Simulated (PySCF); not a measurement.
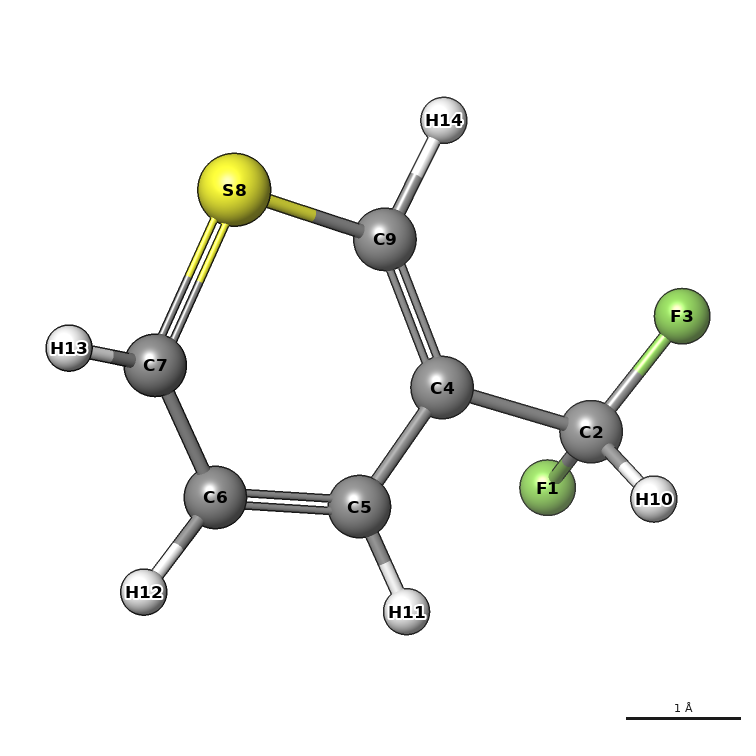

Numbered structure. Charge +1, singlet. Geometry: a frame of a GFN2-xTB molecular-dynamics simulation, not a minimum.

List the bonds and their lengths.

```json
{"bond": "F1–C2", "length (Å)": "1.317", "order": "single"}
{"bond": "C2–F3", "length (Å)": "1.300", "order": "single"}
{"bond": "C2–C4", "length (Å)": "1.551", "order": "single"}
{"bond": "C2–H10", "length (Å)": "1.040", "order": "single"}
{"bond": "C4–C5", "length (Å)": "1.373", "order": "aromatic"}
{"bond": "C4–C9", "length (Å)": "1.413", "order": "aromatic"}
{"bond": "C5–C6", "length (Å)": "1.372", "order": "aromatic"}
{"bond": "C5–H11", "length (Å)": "1.019", "order": "single"}
{"bond": "C6–C7", "length (Å)": "1.369", "order": "aromatic"}
{"bond": "C6–H12", "length (Å)": "1.150", "order": "single"}
{"bond": "C7–S8", "length (Å)": "1.747", "order": "aromatic"}
{"bond": "C7–H13", "length (Å)": "0.983", "order": "single"}
{"bond": "S8–C9", "length (Å)": "1.669", "order": "aromatic"}
{"bond": "C9–H14", "length (Å)": "1.197", "order": "single"}
```

The PBE0/pcSseg-1 NMR shielding run behind this (14 atoms in its input) took 62 s (wall time) on one thread (processor not recorded).
